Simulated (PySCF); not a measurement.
# [Re(Cp)(CO)2]2+: structure and properties, part 2 of 2

What shape and bonds does [Re(Cp)(CO)2]2+ have? It is relaxed from a template within its point group. It is a constructed species; whether it can be made isn't addressed.

PySCF 2.14.0; r2SCAN, Re def2-SVP with ECP60, C def2-SVP, H def2-SVP, O def2-SVP; scalar-relativistic core potentials, no spin–orbit coupling. The steps go on from the part before.

### Step 5. Relaxation, singlet

Steps are kept in the start's point group, Cs.

Input file run.py (the lines that set the calculation):

```python
mol = gto.M(atom='''
Re     0.00000     0.00000    -0.05261
C      0.00000     1.21000     1.68819
C     -1.15080     0.37390     1.68819
C     -0.71120    -0.97890     1.68819
C      0.71120    -0.97890     1.68819
C      1.15080     0.37390     1.68819
H      0.00000     2.30000     1.73819
H     -2.18740     0.71070     1.73819
H     -1.35190    -1.86070     1.73819
H      1.35190    -1.86070     1.73819
H      2.18740     0.71070     1.73819
C      1.45440     0.00000    -1.35211
O      2.31200     0.00000    -2.11831
C     -1.45440     0.00000    -1.35211
O     -2.31200     0.00000    -2.11831''',
    basis={'Re': 'def2-SVP', 'C': 'def2-SVP', 'H': 'def2-SVP', 'O': 'def2-SVP'},
    ecp={'Re': 'def2-SVP'},
    charge=2, spin=0)
mf = dft.RKS(mol, xc='R2SCAN')
mf.grids.atom_grid = (50, 194)
mf = mf.density_fit()  # fitting sets: Re def2-universal-JKFIT, C def2-universal-JKFIT, H def2-universal-JKFIT, O def2-universal-JKFIT
mf.conv_tol = 1e-08; mf.max_cycle = 55
mf.kernel(dm0)  # dm0: an SCF of this state at this start
# quasi-Newton relaxation in Cartesian coordinates to a largest gradient under 0.00045 Eh/bohr, steps kept in the point group
```

Command:

```bash
> OMP_NUM_THREADS=4 python run.py
```

The driver keeps no SCF log for this step, only its results.

Wall time 2.8 min (4 threads of Arm Neoverse V2, shared host).

Along the way:

| step | energy from step 1 (eV) | largest force component (eV/Å) |
| --- | --- | --- |
| 1 | 0.0000 | 5.0751 |
| 2 | -0.6648 | 2.4886 |
| 3 | -0.9168 | 1.3006 |
| 4 | -0.9809 | 0.6227 |
| 5 | -0.9983 | 0.2838 |
| 6 | -1.0058 | 0.1118 |
| 7 | -1.0100 | 0.0761 |
| 8 | -1.0124 | 0.1217 |
| 9 | -1.0150 | 0.1465 |
| 10 | -1.0176 | 0.1086 |
| 11 | -1.0199 | 0.0620 |
| 12 | -1.0214 | 0.0661 |
| 13 | -1.0222 | 0.0690 |
| 14 | -1.0227 | 0.0465 |
| 15 | -1.0228 | 0.0164 |
| 16 | -1.0228 | 0.0107 |

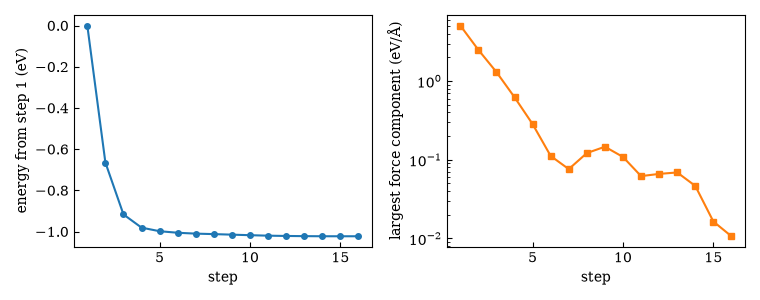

Energy and force, step by step.

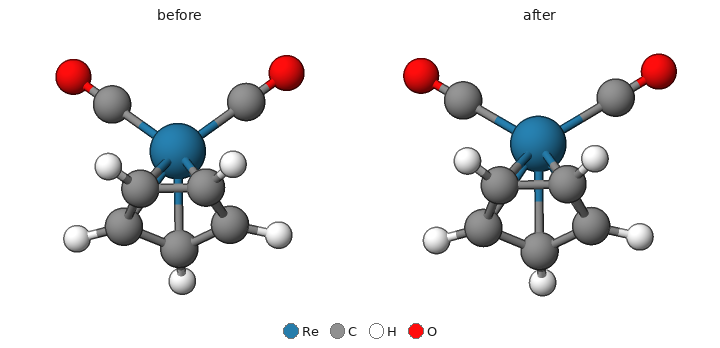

Before and after, at one scale.

Close pairs (by a distance rule), those that changed most:

| bond | before (Å) | after (Å) | change (Å) |
| --- | --- | --- | --- |
| Re1–C2 | 2.120 | 2.331 | +0.211 |
| Re1–C3 | 2.120 | 2.312 | +0.192 |
| Re1–C6 | 2.120 | 2.312 | +0.192 |
| Re1–C12 | 1.950 | 2.033 | +0.083 |
| Re1–C14 | 1.950 | 2.033 | +0.083 |
| Re1–C4 | 2.120 | 2.201 | +0.081 |
| Re1–C5 | 2.120 | 2.201 | +0.081 |
| C4–C5 | 1.422 | 1.466 | +0.044 |

It ends in Cs at E = -497.263470 Eh.

### Step 6. Charges, bond orders and levels

Input file run.py (the lines that set the calculation):

```python
mol = gto.M(atom='''
Re     0.00000    -0.21666    -0.14971
C      0.00000     1.13558     1.57100
C     -1.18214     0.31139     1.74901
C     -0.72688    -1.01137     1.94181
C      0.72688    -1.01137     1.94181
C      1.18214     0.31139     1.74901
H      0.00000     2.21869     1.38627
H     -2.22175     0.65336     1.73663
H     -1.36080    -1.89938     2.05171
H      1.36080    -1.89938     2.05171
H      2.22175     0.65336     1.73663
C      1.48062     0.09602    -1.55112
O      2.33722     0.28118    -2.26257
C     -1.48062     0.09602    -1.55112
O     -2.33722     0.28118    -2.26257''',
    basis={'Re': 'def2-SVP', 'C': 'def2-SVP', 'H': 'def2-SVP', 'O': 'def2-SVP'},
    ecp={'Re': 'def2-SVP'},
    charge=2, spin=2)
mf = dft.UKS(mol, xc='R2SCAN')
mf.grids.atom_grid = (75, 302)
mf = mf.density_fit()  # fitting sets: Re def2-universal-JKFIT, C def2-universal-JKFIT, H def2-universal-JKFIT, O def2-universal-JKFIT
mf.conv_tol = 1e-09; mf.max_cycle = 55
mf.kernel(dm0)  # dm0: the density of the relaxed state
```

Command:

```bash
> OMP_NUM_THREADS=4 python run.py
```

The program printed:

```text
init E= -497.287591950751
  HOMO = -0.602910867416  LUMO = -0.554883827749  gap/eV = 1.30688
cycle= 1 E= -497.287592107329  delta_E= -1.57e-07  |g|= 0.00123  |ddm|= 0.00509
  HOMO = -0.602839951994  LUMO = -0.554825925317  gap/eV = 1.30653
cycle= 2 E= -497.287587597248  delta_E= 4.51e-06  |g|= 0.00343  |ddm|= 0.00358
  HOMO = -0.60295193479  LUMO = -0.554932430794  gap/eV = 1.30668
cycle= 3 E= -497.287592778063  delta_E= -5.18e-06  |g|= 0.000186  |ddm|= 0.00272
  HOMO = -0.602914359614  LUMO = -0.554899079882  gap/eV = 1.30656
cycle= 4 E= -497.28759279195  delta_E= -1.39e-08  |g|= 0.000113  |ddm|= 0.000331
  HOMO = -0.602923106467  LUMO = -0.554908194871  gap/eV = 1.30655
cycle= 5 E= -497.287592797397  delta_E= -5.45e-09  |g|= 4.98e-05  |ddm|= 0.000145
  HOMO = -0.602919849628  LUMO = -0.554904162309  gap/eV = 1.30657
cycle= 6 E= -497.287592798509  delta_E= -1.11e-09  |g|= 1.62e-05  |ddm|= 5.68e-05
  HOMO = -0.602921562629  LUMO = -0.55490640438  gap/eV = 1.30656
cycle= 7 E= -497.287592798648  delta_E= -1.39e-10  |g|= 7.43e-06  |ddm|= 2.71e-05
  HOMO = -0.60292064154  LUMO = -0.554905407334  gap/eV = 1.30656
Extra cycle  E= -497.287592798535  delta_E= 1.14e-10  |g|= 1.8e-05  |ddm|= 2.72e-05
converged SCF energy = -497.287592798535  <S^2> = 2.0278065  2S+1 = 3.0184807
```

Wall time 3.9 min (4 threads of Arm Neoverse V2, shared host).

Read off: E = -497.287593 Eh, HOMO -16.41 eV, LUMO -15.10 eV (over both spins), ⟨S²⟩ = 2.028, Mulliken charge on Re1 +0.60 e, largest force component 0.045 eV/Å. 

Löwdin charges:

Re1 0.12; C2 0.12; C3 0.08; C4 0.11; C5 0.11; C6 0.08; H7 0.11; H8 0.11; H9 0.11; H10 0.11; H11 0.11; C12 0.18; O13 0.24; C14 0.18; O15 0.24

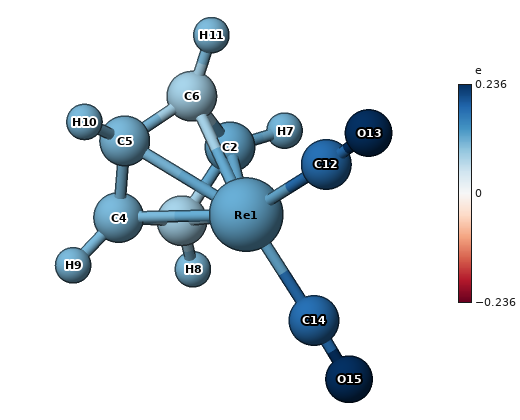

Löwdin charges, as colours on the atoms.

Mulliken charges: Re1 +0.60, C2 -0.10, C3 +0.06, C4 +0.03, C5 +0.03, C6 +0.06, H7 +0.19, H8 +0.17, H9 +0.18, H10 +0.18, H11 +0.17, C12 +0.08, O13 +0.14, C14 +0.08, O15 +0.14 e. Spin: Re1 +2.09, C2 -0.05, C3 -0.03, C6 -0.03, C12 -0.04, O13 +0.05, C14 -0.04, O15 +0.05.

Contacts (the nearest donor of each ligand) and Mayer bond orders:

| contact | distance (Å) | bond order |
| --- | --- | --- |
| Re1–C2 (Cp) | 2.188 | 0.73 |
| Re1–C12 (CO) | 2.063 | 0.71 |
| Re1–C14 (CO) | 2.063 | 0.71 |

Mulliken populations of Re1 outside the core potential: s 2.74, p 6.13, d 5.48, f 0.05.

The fields below are evaluated on a grid from the run's orbitals.

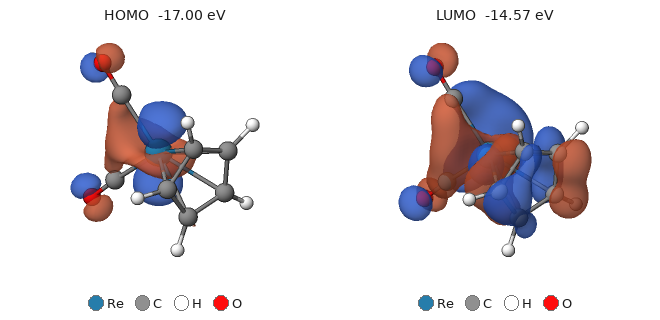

Frontier orbitals at r2SCAN (alpha spin); each surface holds 70 % of the orbital's density, blue and red mark the sign.

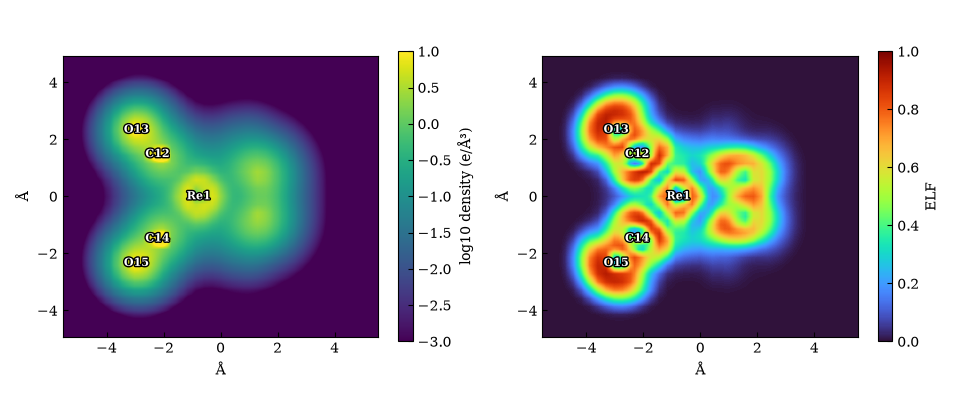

Density (left) and ELF (right) in a plane through or near 5 of the atoms.

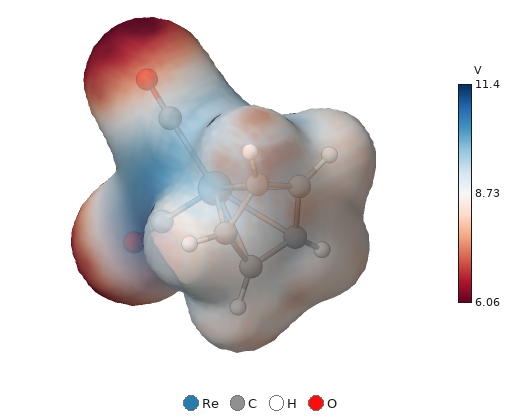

Electrostatic potential on the surface of density 0.002 e/bohr³; red is low, blue high. It runs from 6.06 V near O15 to 11.40 V near Re1.

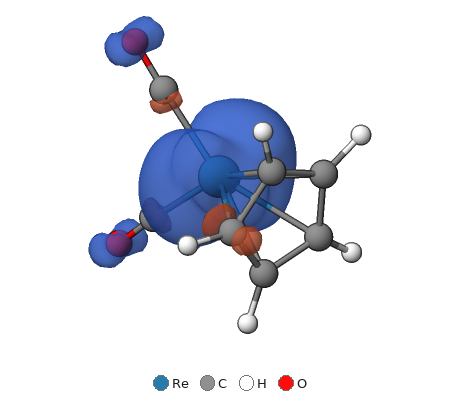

Spin density at ±0.03 e/Å³ (alpha excess blue, beta excess red).

### Step 7. Results

This closing draws on all 2 parts.

```
                       quantity                                             value
          state and point group                                       triplet, Cs
          metal–ligand contacts                                    2.06 to 2.19 Å
                frontier levels  HOMO -16.41 eV, LUMO -15.10 eV (over both spins)
dipole about the centre of mass                                            3.88 D
            mean polarisability                                           14.6 Å³
```

In words: Relaxed, the triplet lies 0.65 eV under the singlet. The metal carries +0.12 e by Löwdin's partition against a formal +3, and bond orders to the nearest donors reach 0.73. Both measures hang on the basis. No vibrations are shown for the final structure, so this session doesn't show it to be a minimum. One start shape was tried, so another isomer may lie lower. These are double-zeta-type bases without diffuse functions. Spin–orbit coupling is left out for this open shell, where it can reorder the states. Open shells may have lower solutions than the one found.
